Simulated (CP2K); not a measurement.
**PM6 run of CH6NOSi (SMILES CO[SiH]N)**

What is the vertical doublet–quartet gap of CH6NOSi at PM6? 

Program for the calculation: CP2K 2026.2.

2 further runs of the same task are left out: 2 set aside as unsound or not needed.

## Step 1: Starting point

CH6NOSi: 10 atoms, total charge 0, spin state doublet. As SMILES, `CO[SiH]N`. The coordinates come from a GFN2-xTB relaxation. This is one conformer, not always the lowest.

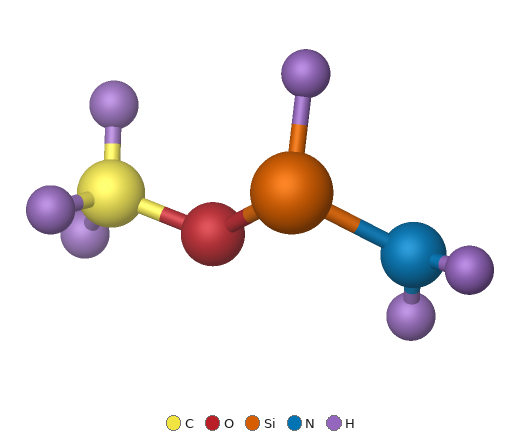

The structure, seen from a chosen angle (carbon yellow, oxygen red, silicon orange, nitrogen blue, hydrogen purple).

## Step 2: Energy and forces at PM6

run.inp

```
&GLOBAL
   PROJECT run
   RUN_TYPE ENERGY_FORCE
   PRINT_LEVEL MEDIUM
&END GLOBAL

&FORCE_EVAL
   METHOD QS
   &DFT
      CHARGE 0
      MULTIPLICITY 2
      SPIN_POLARIZED T
      &QS
         METHOD PM6
         EPS_DEFAULT 1.0E-10
         &SE
            &COULOMB
               CUTOFF [angstrom] 50
               RC_RANGE [angstrom] 0
            &END COULOMB
            &EXCHANGE
               CUTOFF [angstrom] 50
               RC_RANGE [angstrom] 0
            &END EXCHANGE
         &END SE
      &END QS
      &POISSON
         PERIODIC NONE
         POISSON_SOLVER ANALYTIC
      &END POISSON
      &SCF
         SCF_GUESS ATOMIC
         EPS_SCF 1.0E-07
         MAX_SCF 100
         &DIAGONALIZATION
            ALGORITHM STANDARD
         &END DIAGONALIZATION
         &MIXING
            METHOD DIRECT_P_MIXING
            ALPHA 0.4
         &END MIXING
      &END SCF
      &PRINT
         &MOMENTS
            PERIODIC F
            REFERENCE COM
            MAX_MOMENT 1
         &END MOMENTS
         &MO ON
            ENERGIES T
            OCCUPATION_NUMBERS T
            NDIGITS 6
            &EACH
               QS_SCF 0
            &END EACH
            ADD_LAST NUMERIC
         &END MO
         &HIRSHFELD OFF
         &END HIRSHFELD
      &END PRINT
   &END DFT
   &SUBSYS
      &CELL
         ABC [angstrom] 13.2 10 11.5
         PERIODIC NONE
      &END CELL
      &COORD
         SCALED T
         C    0.34123106   0.50456650   0.42635435
         O    0.44515985   0.52179950   0.43248565
         Si   0.52102348   0.47377550   0.53747696
         N    0.62893485   0.56238450   0.50333522
         H    0.31365227   0.55682150   0.34925783
         H    0.32155682   0.39852350   0.41926217
         H    0.30341061   0.54546850   0.50319174
         H    0.48302576   0.51796150   0.65074217
         H    0.63415152   0.60147650   0.42279522
         H    0.69658939   0.52942750   0.53113783
      &END COORD
   &END SUBSYS
   &PRINT
      &FORCES ON
      &END FORCES
   &END PRINT
&END FORCE_EVAL
```

Launch:

```console
OMP_NUM_THREADS=1 cp2k.psmp -i run.inp -o run.out
```

The program printed:

```text
CP2K| version string:                                       CP2K version 2026.2
[...]
 GLOBAL| Method name                                                        CP2K
[...]
 GLOBAL| Run type                                                   ENERGY_FORCE
[...]
                             - Atoms:                                         10
[...]
                             - Spherical basis functions:                     27
[...]
 Number of electrons:                                                         13
[...]
     1 P_Mix/Diag. 0.40E+00    0.0     0.40912685       -21.0338883089 -2.10E+01
[...]
    25 DIIS/Diag.  0.51E-07    0.0     0.00000010       -27.4798192086 -1.56E-13
  *** SCF run converged in    25 steps ***
  Core-core repulsion energy [eV]:                           1477.36781884407878
  Core Hamiltonian energy [eV]:                             -1222.80409195891912
  Two-electron integral energy [eV]:                        -2004.65527135990146
  Electronic energy [eV]:                                   -2225.13172763886996
  Total energy [eV]:                                         -747.76390879479106
  Atomic reference energy [eV]:                               746.33998822346189
  Heat of formation [kcal/mol]:                               -32.83639104558061
[...]
 SE_DIPOLE| Moment [Debye]          0.58832031       0.60394758       0.28548444
 SE_DIPOLE| Derivative [a.u.]       0.00000000       0.00000000       0.00000000
 ENERGY| Total FORCE_EVAL ( QS ) energy [hartree]            -27.479819208629728
 FORCES| Atomic forces [hartree/bohr]
 FORCES|   Atom     x               y               z               |f|
 FORCES|      1 -3.04643605E-02 -1.33934504E-03 -7.61309238E-03   3.14297675E-02
 FORCES|      2  2.32878102E-03 -7.58017956E-03  2.38010583E-03   8.27932648E-03
 FORCES|      3  1.46543522E-02  1.96410231E-02  1.06885192E-02   2.67350756E-02
 FORCES|      4  4.53286919E-04 -1.62104727E-02 -7.79052239E-04   1.62355109E-02
 FORCES|      5  9.60147702E-04  3.64045215E-03 -5.24844147E-03   6.45917281E-03
 FORCES|      6  1.08628321E-03 -4.96484220E-03 -1.85208493E-03   5.40924097E-03
 FORCES|      7 -8.93708829E-04  3.84529903E-03  4.21095214E-03   5.77210170E-03
 FORCES|      8 -8.27785385E-04 -7.29892253E-03 -1.95144567E-03   7.60050255E-03
 FORCES|      9  5.04221359E-03  6.52686079E-03 -1.66201397E-03   8.41344876E-03
 FORCES|     10  7.66079013E-03  3.74012694E-03  1.82655349E-03   8.71851780E-03
 FORCES| Sum    -1.28369537E-15 -1.56125113E-16  6.93889390E-17
 FORCES| Total atomic force                                       1.29501494E-15
[...]
```

Run time: 0.99 s. Hardware: 1 thread of Intel Xeon 6975P-C (Granite Rapids), shared host; peak memory 0.18 GiB.

## Step 3: The quartet

mol.inp

```
&GLOBAL
  PROJECT mol
  RUN_TYPE ENERGY_FORCE
  PRINT_LEVEL MEDIUM
&END GLOBAL

&FORCE_EVAL
  METHOD QS
  &DFT
    MULTIPLICITY 4
    UKS T
    &QS
      METHOD PM6
      EPS_DEFAULT 1.0E-10
      &SE
        &COULOMB
          CUTOFF [angstrom] 50
          RC_RANGE [angstrom] 0
        &END COULOMB
        &EXCHANGE
          CUTOFF [angstrom] 50
          RC_RANGE [angstrom] 0
        &END EXCHANGE
      &END SE
    &END QS
    &POISSON
      PERIODIC NONE
      POISSON_SOLVER ANALYTIC
    &END POISSON
    &SCF
      SCF_GUESS ATOMIC
      EPS_SCF 1.0E-07
      MAX_SCF 80
      ADDED_MOS 2
      &DIAGONALIZATION
        ALGORITHM STANDARD
      &END DIAGONALIZATION
      &MIXING
        METHOD DIRECT_P_MIXING
        ALPHA 0.4
      &END MIXING
    &END SCF
    &PRINT
      &MOMENTS
        PERIODIC F
        REFERENCE COM
        MAX_MOMENT 1
      &END MOMENTS
      &MO ON
        ENERGIES T
        OCCUPATION_NUMBERS T
        NDIGITS 6
        &EACH
          QS_SCF 0
        &END EACH
        ADD_LAST NUMERIC
      &END MO
      &HIRSHFELD OFF
      &END HIRSHFELD
    &END PRINT
  &END DFT
  &SUBSYS
    &CELL
      ABC 13.2 10 11.5
      PERIODIC NONE
    &END CELL
    &COORD
      SCALED T
      C    0.34123106   0.50456650   0.42635435
      O    0.44515985   0.52179950   0.43248565
      Si   0.52102348   0.47377550   0.53747696
      N    0.62893485   0.56238450   0.50333522
      H    0.31365227   0.55682150   0.34925783
      H    0.32155682   0.39852350   0.41926217
      H    0.30341061   0.54546850   0.50319174
      H    0.48302576   0.51796150   0.65074217
      H    0.63415152   0.60147650   0.42279522
      H    0.69658939   0.52942750   0.53113783
    &END COORD
  &END SUBSYS
  &PRINT
    &FORCES ON
    &END FORCES
  &END PRINT
&END FORCE_EVAL
```

Launch:

```console
OMP_NUM_THREADS=1 cp2k.psmp mol.inp > mol.out
```

The program printed:

```text
CP2K| version string:                                       CP2K version 2026.2
[...]
 GLOBAL| Method name                                                        CP2K
[...]
 GLOBAL| Run type                                                   ENERGY_FORCE
[...]
                             - Atoms:                                         10
[...]
                             - Spherical basis functions:                     27
[...]
 Number of electrons:                                                         14
[...]
     1 P_Mix/Diag. 0.40E+00    0.0     0.40937105       -21.0338883089 -2.10E+01
[...]
    43 DIIS/Diag.  0.54E-07    0.0     0.00000005       -27.3339503996 -1.14E-13
  *** SCF run converged in    43 steps ***
  Core-core repulsion energy [eV]:                           1477.36781884407878
  Core Hamiltonian energy [eV]:                             -1204.09636776413686
  Two-electron integral energy [eV]:                        -2034.13213544116979
  Electronic energy [eV]:                                   -2221.16243548472175
  Total energy [eV]:                                         -743.79461664064297
  Atomic reference energy [eV]:                               746.33998822346189
  Heat of formation [kcal/mol]:                                58.69766778615876
[...]
 SE_DIPOLE| Moment [Debye]         -2.86392754      -2.01476385       1.40114723
 SE_DIPOLE| Derivative [a.u.]       0.00000000       0.00000000       0.00000000
 ENERGY| Total FORCE_EVAL ( QS ) energy [hartree]            -27.333950399638866
 FORCES| Atomic forces [hartree/bohr]
 FORCES|   Atom     x               y               z               |f|
 FORCES|      1 -2.94717333E-02 -2.50594084E-03 -8.68514442E-03   3.08268477E-02
 FORCES|      2  3.25802893E-03  7.65891818E-03 -1.22512857E-02   1.48110696E-02
 FORCES|      3 -5.95797440E-02 -4.53088300E-02  5.68806303E-02   9.40108614E-02
 FORCES|      4  6.58219075E-02  1.30852269E-02 -4.33516296E-02   7.98943706E-02
 FORCES|      5  1.58496848E-03  3.32853636E-03 -4.94337522E-03   6.16670398E-03
 FORCES|      6  1.67456401E-03 -4.91470438E-03 -1.10005365E-03   5.30741009E-03
 FORCES|      7  2.86533373E-04  2.98760797E-03  4.36166774E-03   5.29453003E-03
 FORCES|      8 -1.31810292E-03 -3.97682413E-03  3.71363074E-03   5.59853362E-03
 FORCES|      9  6.41083942E-03  2.16886300E-02 -6.60469572E-03   2.35609324E-02
 FORCES|     10  1.13327385E-02  7.95737997E-03  1.19802555E-02   1.83105811E-02
 FORCES| Sum    -8.39606162E-16  4.51028104E-17 -3.60822483E-16
 FORCES| Total atomic force                                       9.14967560E-16
[...]
```

Wall time 1.1 s (1 thread of Intel Xeon 6975P-C (Granite Rapids), shared host); peak memory 0.18 GiB.

## Step 4: Summary of results

At PM6:

```
                                          quantity           value
                             doublet: total energy    -27.47982 Eh
                            doublet: dipole moment          0.89 D
       doublet: HOMO energy (highest over α and β)        -6.72 eV
doublet: heat of formation at this unrelaxed shape  -32.8 kcal/mol
                 doublet: largest force on an atom      1.616 eV/Å
                             quartet: total energy    -27.33395 Eh
                            quartet: dipole moment          3.77 D
       quartet: HOMO energy (highest over α and β)        -5.44 eV
        quartet: LUMO energy (lowest over α and β)        -3.25 eV
quartet: heat of formation at this unrelaxed shape   58.7 kcal/mol
                 quartet: largest force on an atom      4.834 eV/Å
  vertical energy of the quartet above the doublet        3.969 eV
```

In words: At this shape the quartet lies 3.97 eV (92 kcal/mol) above the doublet. The largest force (doublet) is 1.62 eV/Å: the shape isn't a stationary point for this species at this level.
